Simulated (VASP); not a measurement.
## WB: density-of-states run

- system: WB (P-6m2, 2 atoms in the cell)
- method: Kohn-Sham DFT of a periodic cell, r2SCAN, VASP PAW PBE potentials, recommended, no spin polarisation (VASP 6.6.1)

The structure was built on a prototype by a generator; it need not be a known phase.

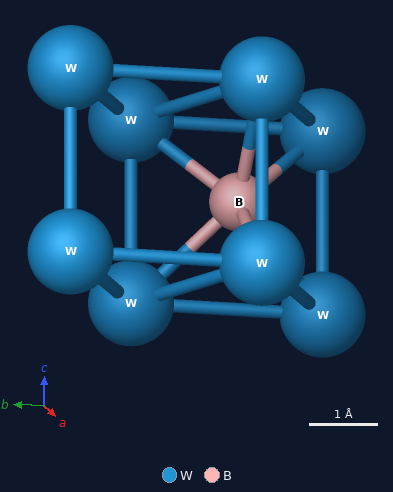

The structure as given in the input (ball-and-stick view of the cell of the calculation, seen at an oblique angle).

## INCAR
```
PREC = Accurate ; ENCUT = 520
EDIFF = 1E-7 ; ISMEAR = -5
SIGMA = 0.1 ; LREAL = False
LASPH = True ; NELM = 100
ALGO = Normal ; ISIF = 2
LWAVE = False ; LCHARG = False
LMAXMIX = 4 ; METAGGA = R2SCAN
LMIXTAU = True ; LORBIT = 10
NBANDS = 16 ; NEDOS = 1001
```

## KPOINTS
```
regular mesh
0
Gamma
  13 13 12
```

## POSCAR
```
BW
1.0
    2.9195475400      0.0000000000      0.0000000000
   -1.4597732600      2.5284066800      0.0000000000
    0.0000000000      0.0000000000      2.8481178100
W B
1 1
Direct
    0.0000000000      0.0000000000      0.0000000000
    0.6666700000      0.3333300000      0.5000000000
```

Hardware: 1 thread of AMD EPYC (Zen 3), 64 GiB of memory available, shared host.

Launched with:
```bash
cat potpaw_PBE.64/W_sv/POTCAR potpaw_PBE.64/B/POTCAR > POTCAR
mpirun -np 1 vasp_std > vasp.out
```

## OSZICAR
```
N       E                     dE             d eps       ncg     rms          rms(c)
DAV:   1     0.623575029217E+02    0.62358E+02   -0.84146E+03 11000   0.116E+03
DAV:   2    -0.619330713825E+02   -0.12429E+03   -0.11896E+03 13032   0.328E+02
DAV:   3    -0.644786297509E+02   -0.25456E+01   -0.25380E+01 12304   0.450E+01
DAV:   4    -0.644891919012E+02   -0.10562E-01   -0.10563E-01 13976   0.319E+00
DAV:   5    -0.644892849854E+02   -0.93084E-04   -0.93085E-04 12400   0.273E-01    0.339E+01
DAV:   6    -0.580322416300E+02    0.64570E+01   -0.46954E+00 12520   0.264E+01    0.607E+00
DAV:   7    -0.582112964325E+02   -0.17905E+00   -0.23587E-01 11280   0.482E+00    0.444E+00
DAV:   8    -0.581816644490E+02    0.29632E-01   -0.14610E-01 12912   0.383E+00    0.866E-01
DAV:   9    -0.582148450321E+02   -0.33181E-01   -0.73810E-02 12400   0.275E+00    0.379E-01
DAV:  10    -0.582343981487E+02   -0.19553E-01   -0.82995E-03 12144   0.763E-01    0.143E-01
DAV:  11    -0.582360330855E+02   -0.16349E-02   -0.13926E-03 13864   0.349E-01    0.915E-02
DAV:  12    -0.582360212853E+02    0.11800E-04   -0.97679E-05 13008   0.986E-02    0.399E-02
DAV:  13    -0.582360295298E+02   -0.82445E-05   -0.30556E-05 11568   0.590E-02    0.187E-02
DAV:  14    -0.582360500484E+02   -0.20519E-04   -0.14603E-05 11648   0.378E-02    0.201E-03
DAV:  15    -0.582360518482E+02   -0.17998E-05   -0.78056E-07 12944   0.862E-03    0.206E-03
DAV:  16    -0.582360506670E+02    0.11812E-05   -0.39892E-07 11600   0.618E-03    0.414E-04
DAV:  17    -0.582360516226E+02   -0.95560E-06   -0.15336E-07 11520   0.353E-03    0.374E-04
DAV:  18    -0.582360516206E+02    0.20436E-08   -0.71036E-09  5872   0.833E-04
   1 F= -.58236052E+02 E0= -.58236052E+02  d E =0.000000E+00
```

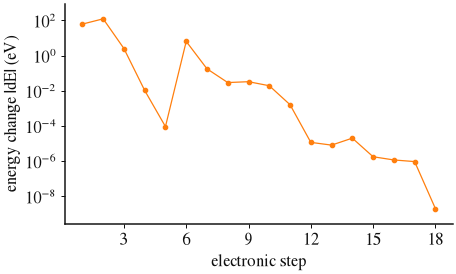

Convergence of the self-consistent field: energy change |dE| against the electronic step. It takes 18 electronic steps. The density is held fixed in the first few steps, and dE rises again when its update begins.

## Parts of OUTCAR
```
PREC = Accurate
   ENCUT = 520
   EDIFF = 1E-7
   ISMEAR = -5
   LREAL = False
   LASPH = True
   NELM = 100
   ISIF = 2
   METAGGA = R2SCAN
   LORBIT = 10

 ion  position               nearest neighbor table
   1  0.000  0.000  0.000-   2 2.21   2 2.21   2 2.21   2 2.21   2 2.21   2 2.21
   2  0.667  0.333  0.500-   1 2.21   1 2.21   1 2.21   1 2.21   1 2.21   1 2.21

  LATTYP: Found a hexagonal cell.
 ALAT       =     2.9195475400
 C/A-ratio  =     0.9755339726

  Lattice vectors:

 A1 = (   2.9195475400,   0.0000000000,   0.0000000000)
 A2 = (  -1.4597732600,   2.5284066800,   0.0000000000)
 A3 = (   0.0000000000,   0.0000000000,   2.8481178100)

Analysis of symmetry for initial positions (statically):
=====================================================================
 Subroutine PRICEL returns:
 Original cell was already a primitive cell.

 Routine SETGRP: Setting up the symmetry group for a
 hexagonal supercell.

 Subroutine GETGRP returns: Found  4 space group operations
 (whereof  4 operations were pure point group operations)
 out of a pool of 24 trial point group operations.

The static configuration has the point symmetry C_2v.

Analysis of symmetry for dynamics (positions and initial velocities):
=====================================================================
 Subroutine PRICEL returns:
 Original cell was already a primitive cell.

 Routine SETGRP: Setting up the symmetry group for a
 hexagonal supercell.

 Subroutine GETGRP returns: Found  4 space group operations
 (whereof  4 operations were pure point group operations)
 out of a pool of 24 trial point group operations.

The dynamic configuration has the point symmetry C_2v.

 Subroutine INISYM returns: Found  4 space group operations
 (whereof  4 operations are pure point group operations),
 and found     1 'primitive' translations

----------------------------------------------------------------------------------------

                                     Primitive cell

  volume of cell :      21.0242

  direct lattice vectors                    reciprocal lattice vectors
     2.919547540  0.000000000  0.000000000     0.342518827  0.197752928  0.000000000
    -1.459773260  2.528406680  0.000000000     0.000000000  0.395505995  0.000000000
     0.000000000  0.000000000  2.848117810     0.000000000  0.000000000  0.351109072

  length of vectors
     2.919547540  2.919551046  2.848117810     0.395506470  0.395505995  0.351109072

  position of ions in fractional coordinates (direct lattice)
     0.000000000  0.000000000  0.000000000
     0.666670000  0.333330000  0.500000000

  ion indices of the primitive-cell ions
   primitive index   ion index
                 1           1
                 2           2

----------------------------------------------------------------------------------------

 KPOINTS: regular mesh

Automatic generation of k-mesh.
 Grid dimensions read from file:
 generate k-points for:   13   13   12

 Generating k-lattice:

  Cartesian coordinates                     Fractional coordinates (reciprocal lattice)
     0.026347602  0.015211764  0.000000000     0.076923077  0.000000000  0.000000000
     0.000000000  0.030423538  0.000000000     0.000000000  0.076923077  0.000000000
     0.000000000  0.000000000  0.029259089     0.000000000  0.000000000  0.083333333

  Length of vectors
     0.030423575  0.030423538  0.029259089

  Shift w.r.t. Gamma in fractional coordinates (k-lattice)
     0.000000000  0.000000000  0.000000000

 TETIRR: Found   3042 inequivalent tetrahedra from    12168

 Subroutine IBZKPT returns following result:
 ===========================================

 Found    343 irreducible k-points:

 Following reciprocal coordinates:
            Coordinates               Weight
  0.000000  0.000000  0.000000      1.000000
  0.076923  0.000000  0.000000      4.000000
 -0.076923  0.076923  0.000000      2.000000
  0.153846  0.000000  0.000000      4.000000
 -0.153846  0.153846  0.000000      2.000000
  0.230769 -0.000000  0.000000      4.000000
 -0.230769  0.230769  0.000000      2.000000
  0.307692  0.000000  0.000000      4.000000
 -0.307692  0.307692  0.000000      2.000000
  0.384615  0.000000  0.000000      4.000000
 -0.384615  0.384615  0.000000      2.000000
  0.461538 -0.000000  0.000000      4.000000
 -0.461538  0.461538  0.000000      2.000000
  0.076923  0.076923  0.000000      2.000000
 -0.076923  0.153846  0.000000      4.000000
  0.153846  0.076923  0.000000      4.000000
 -0.076923  0.230769  0.000000      4.000000
 -0.230769  0.153846  0.000000      4.000000
  0.230769  0.076923  0.000000      4.000000
 -0.076923  0.307692  0.000000      4.000000
 -0.307692  0.230769  0.000000      4.000000
  0.307692  0.076923  0.000000      4.000000
 -0.076923  0.384615  0.000000      4.000000
 -0.384615  0.307692  0.000000      4.000000
 [... further k-points ...]
   k-points           NKPTS =    343   k-points in BZ     NKDIM =    343   number of bands    NBANDS=     16
   number of dos      NEDOS =   1001   number of ions     NIONS =      2
   total plane-waves  NPLWV =  13824
   dimension x,y,z NGX =    24 NGY =   24 NGZ =   24
   dimension x,y,z NGXF=    48 NGYF=   48 NGZF=   48
   ions per type =               1   1
   NGX,Y,Z   is equivalent  to a cutoff of  13.67, 13.67, 14.01 a.u.
   NGXF,Y,Z  is equivalent  to a cutoff of  27.33, 27.33, 28.02 a.u.
 SYSTEM =  unknown system
   PREC   = accura    normal or accurate (medium, high low for compatibility)
   ISTART =      0    job   : 0-new  1-cont  2-samecut
   ICHARG =      2    charge: 1-file 2-atom 10-const
   ISPIN  =      1    spin polarized calculation?
   LNONCOLLINEAR =      F non collinear calculations
   LSORBIT =      F    spin-orbit coupling
   LASPH  =      T    aspherical Exc in radial PAW
   ENCUT  =  520.0 eV  38.22 Ry    6.18 a.u.   5.43  5.43  5.30*2*pi/ulx,y,z
   NELM   =    100;   NELMIN=  2; NELMDL= -5     # of ELM steps
   EDIFF  = 0.1E-06   stopping-criterion for ELM
   LREAL  =      F    real-space projection
   EDIFFG = 0.1E-05   stopping-criterion for IOM
   NSW    =      0    number of steps for IOM
   IBRION =     -1    ionic relax: 0-MD 1-quasi-New 2-CG
   NFREE  =      0    steps in history (QN), initial steepest desc. (CG)
   ISIF   =      2    stress and relaxation
   ISYM   =      2    0-nonsym 1-usesym 2-fastsym
   POTIM  = 0.5000    time-step for ionic-motion
   TEBEG  =    0.0;   TEEND  =   0.0 temperature during run
   PSTRESS=    0.0 pullay stress
   NELECT =      17.0000    total number of electrons
   NUPDOWN=      -1.0000    fix difference up-down
   EMIN   =  10.00;   EMAX   =-10.00  energy-range for DOS
   EFERMI =   0.00;   METHOD = LEGACY
   ISMEAR =    -5;   SIGMA  =   0.10  broadening in eV -4-tet -1-fermi 0-gaus
   EFERMI_NEDOS =   21; number of points for ismear=-14 and -15
   IALGO  =     38    algorithm
   IMIX   =      4    mixing-type and parameters
     AMIX     =   0.40;   BMIX     =  1.00
     AMIX_MAG =   1.60;   BMIX_MAG =  1.00
  volume/ion in A,a.u.               =      10.51        70.94
  Fermi-wavevector in a.u.,A,eV,Ry     =   1.525168  2.882149 31.649018  2.326137
  Thomas-Fermi vector in A             =   2.633375
   LORBIT       =     10    0 simple, 1 ext, 2 COOP (PROOUT), +10 PAW based schemes
   METAGGA = R2SCAN    functional components
   LHFCALC =     F    Hartree Fock is set to
   AEXX    =    0.0000 exact exchange contribution
   IVDW    =     0    specifies the selected vdW correction
   LEPSILON=     F    determine dielectric tensor
   LRPA    =     F    only Hartree local field effects (RPA)
 non-spin polarized calculation
 Fermi weights with tetrahedron method with Bloechl corrections
  energy-cutoff  :      520.00
  volume of cell :       21.02
 maximum number of plane-waves:       587
 NGX is ok and might be reduce to    24
   NGX = 11   NGY = 11   NGZ = 11

 number of electron      17.0000000 magnetization

 Free energy of the ion-electron system (eV)
  ---------------------------------------------------
  ext. energy  EPLUGINS =         0.00000000
  ---------------------------------------------------
  free energy    TOTEN  =       -58.23605162 eV

  energy without entropy =      -58.23605162  energy(sigma->0) =      -58.23605162

 E-fermi :   9.9309     XC(G=0): -14.7472     alpha+bet :-19.0188

 val. band max:        9.9737253672   @ k =  -0.3846   0.3846   0.3333
 cond. band min:       9.9191878324   @ k =  -0.3077   0.2308   0.0000
 fundamental gap:     -0.0545375348
 Fermi energy:         9.9308734692

 k-point     1 :       0.0000    0.0000    0.0000
  band No.  band energies     occupation
      1     -64.9503      2.00000
      2     -28.2929      2.00000
      3     -28.2928      2.00000
      4     -28.2203      2.00000
      5      -2.3167      2.00000
      6       6.2358      2.00000
      7       7.9093      2.00000
      8       7.9095      2.00000
      9      13.2424      0.00000
     10      14.0544      0.00000
     11      14.0544      0.00000
     12      19.1254      0.00000
     13      19.1256      0.00000
     14      20.3066      0.00000
     15      27.4002      0.00000
     16      28.0382      0.00000

 k-point     2 :       0.0769    0.0000    0.0000
  band No.  band energies     occupation
      1     -64.9466      2.00000
      2     -28.3439      2.00000
      3     -28.3045      2.00000
      4     -28.2136      2.00000
      5      -2.1342      2.00000
      6       6.3094      2.00000
      7       7.6883      2.00000
      8       8.0871      2.00000
      9      12.1116      0.00000
     10      13.9950      0.00000
     11      15.2838      0.00000
     12      18.7093      0.00000
     13      18.8821      0.00000
     14      20.8494      0.00000
     15      26.4690      0.00000
     16      28.4945      0.00000

 k-point     3 :      -0.0769    0.0769    0.0000
  band No.  band energies     occupation
      1     -64.9466      2.00000
      2     -28.3439      2.00000
      3     -28.3045      2.00000
      4     -28.2136      2.00000
      5      -2.1342      2.00000
      6       6.3094      2.00000
      7       7.6884      2.00000
      8       8.0869      2.00000
      9      12.1116      0.00000
     10      13.9950      0.00000
     11      15.2838      0.00000
     12      18.7092      0.00000
     13      18.8822      0.00000
     14      20.8494      0.00000
     15      26.4691      0.00000
     16      28.4942      0.00000

 k-point     4 :       0.1538    0.0000    0.0000
  band No.  band energies     occupation
      1     -64.9365      2.00000
      2     -28.4834      2.00000
      3     -28.3366      2.00000
      4     -28.1952      2.00000
      5      -1.6132      2.00000
      6       6.3624      2.00000
      7       7.3012      2.00000
      8       8.6037      2.00000
      9      10.8222     -0.17362
     10      13.8344      0.00000
     11      16.8250      0.00000
     12      17.7022      0.00000
     13      18.2783      0.00000
     14      22.2703      0.00000
     15      25.7867      0.00000
     16      29.7126      0.00000

 k-point     5 :      -0.1538    0.1538    0.0000
  band No.  band energies     occupation
      1     -64.9365      2.00000
      2     -28.4833      2.00000
      3     -28.3366      2.00000
      4     -28.1952      2.00000
      5      -1.6132      2.00000
      6       6.3624      2.00000
      7       7.3014      2.00000
      8       8.6036      2.00000
      9      10.8222     -0.17370
     10      13.8344      0.00000
     11      16.8250      0.00000
     12      17.7022      0.00000
     13      18.2784      0.00000
     14      22.2703      0.00000
     15      25.7867      0.00000
     16      29.7124      0.00000

 [... the levels of 18 k-points are left out ...]

 k-point    24 :      -0.3846    0.3077    0.0000
  band No.  band energies     occupation
      1     -64.8990      2.00000
      2     -28.9577      2.00000
      3     -28.4763      2.00000
      4     -28.1261      2.00000
      5       0.6776      2.00000
      6       5.0658      2.00000
      7       7.5197      2.00000
      8       8.5596      2.00000
      9      10.8729     -0.00036
     10      13.0754      0.00000
     11      15.7238      0.00000
     12      16.4380      0.00000
     13      19.8223      0.00000
     14      23.8983      0.00000
     15      27.6294      0.00000
     16      28.9577      0.00000

 [... further k-points ...]

------------------------ aborting loop because EDIFF is reached ----------------------------------------

  FORCE on cell =-STRESS in cart. coord.  units (eV):
  Direction    XX          YY          ZZ          XY          YZ          ZX
  --------------------------------------------------------------------------------------
  -------------------------------------------------------------------------------------
  Total        3.4096720      3.4149738      5.6437004      0.0045820      0.0000000      0.0000000
  in kB      259.8380560    260.2420817    430.0848063      0.3491755      0.0000000      0.0000000
  external PRESSURE =     316.7216480 kB  Pullay stress =       0.0000000 kB

 VOLUME and BASIS-vectors are now :
 -----------------------------------------------------------------------------
  energy-cutoff  :      520.00
  volume of cell :       21.02
      direct lattice vectors                 reciprocal lattice vectors
     2.919547540  0.000000000  0.000000000     0.342518827  0.197752928  0.000000000
    -1.459773260  2.528406680  0.000000000     0.000000000  0.395505995  0.000000000
     0.000000000  0.000000000  2.848117810     0.000000000  0.000000000  0.351109072

 POSITION                                       TOTAL-FORCE (eV/Angst)
 -----------------------------------------------------------------------------------
      0.00000      0.00000      0.00000        -0.000070      0.000040      0.000000
      1.45979      0.84279      1.42406         0.000070     -0.000040      0.000000
 -----------------------------------------------------------------------------------
    total drift:                               -0.000003     -0.000004     -0.000000

  FREE ENERGIE OF THE ION-ELECTRON SYSTEM (eV)
  ---------------------------------------------------
  free  energy   TOTEN  =       -58.2360516206 eV

  energy  without entropy=      -58.2360516206  energy(sigma->0) =      -58.23605162

 total charge

# of ion       s       p       d       tot
------------------------------------------
    1        2.384   6.412   3.544  12.339
    2        0.775   1.266   0.000   2.042
--------------------------------------------------
tot          3.159   7.679   3.544  14.381
```

## CONTCAR
```
BW
   1.00000000000000
     2.9195475399999999    0.0000000000000000    0.0000000000000000
    -1.4597732600000000    2.5284066799999998    0.0000000000000000
     0.0000000000000000    0.0000000000000000    2.8481178100000002
  W               B
     1     1
Direct
     0.0000000000000000    0.0000000000000000    0.0000000000000000
     0.6666700000000034    0.3333299999999966    0.5000000000000000

  0.00000000E+00  0.00000000E+00  0.00000000E+00
  0.00000000E+00  0.00000000E+00  0.00000000E+00
```

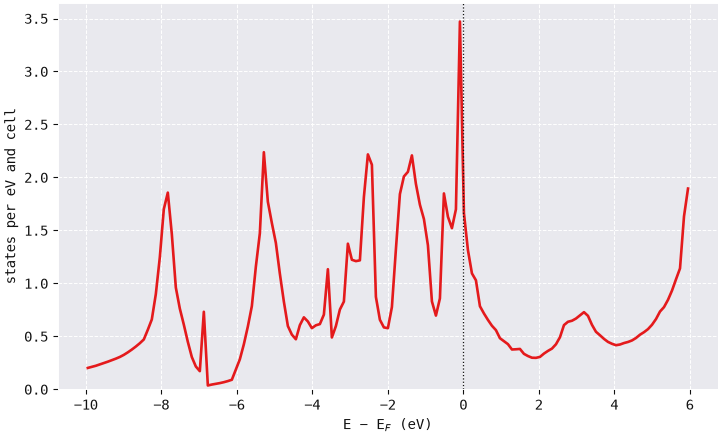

Density of states from the levels on the mesh of the run, whose fine structure reflects that mesh, with energies from the Fermi level of the run. At the top of the window the curve may fall because the computed bands end.

## Results in brief

```json
{"quantity": "outcome", "value": "converged"}
{"quantity": "space group (tolerance 0.01 Å)", "value": "P-6m2 (187)"}
{"quantity": "electrons treated", "value": "17"}
{"quantity": "free energy", "value": "−58.2361 eV"}
{"quantity": "Fermi energy of the self-consistent step", "value": "9.931 eV"}
{"quantity": "gap on the k-point mesh", "value": "none (metallic)"}
{"quantity": "pressure", "value": "31.67 GPa"}
{"quantity": "largest force (length of the vector)", "value": "under 0.001 eV/Å"}
{"quantity": "wall time", "value": "8.3 min"}
{"quantity": "peak memory", "value": "0.21 GiB"}
```

## Notes

Spin–orbit coupling is left out, which matters for W. The cell is under a pressure of 32 GPa at this level, so it is not at its equilibrium volume.
